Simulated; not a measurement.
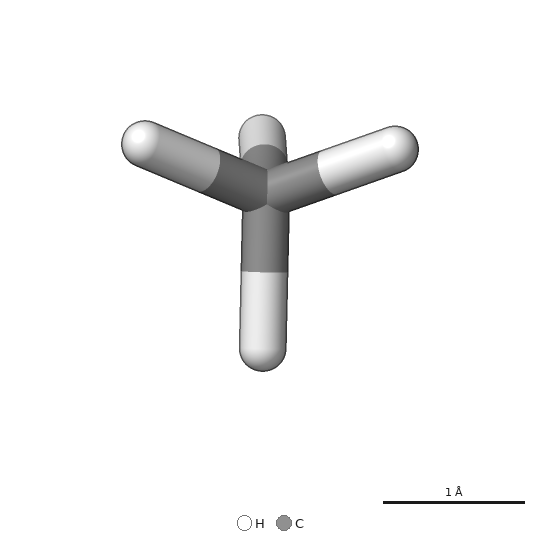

A stick model of a molecule.

The computed structure is the end point of a PBE0-D4/def2-TZVP optimisation.

### Give the formula.

CH₄, 5 atoms: 1 carbon and 4 hydrogen.

### Which point group does it belong to?

Td.

### How many bonds of each kind are drawn?

4 C–H. Sticks follow a distance rule.

### How many sets of symmetry-equivalent atoms are there?

2: 4 H, 1 C.

The PBE0-D4/def2-TZVP relaxation behind this (5 atoms in its input) took 1.4 s of wall time on 2 threads (processor not recorded). The program was a development build.
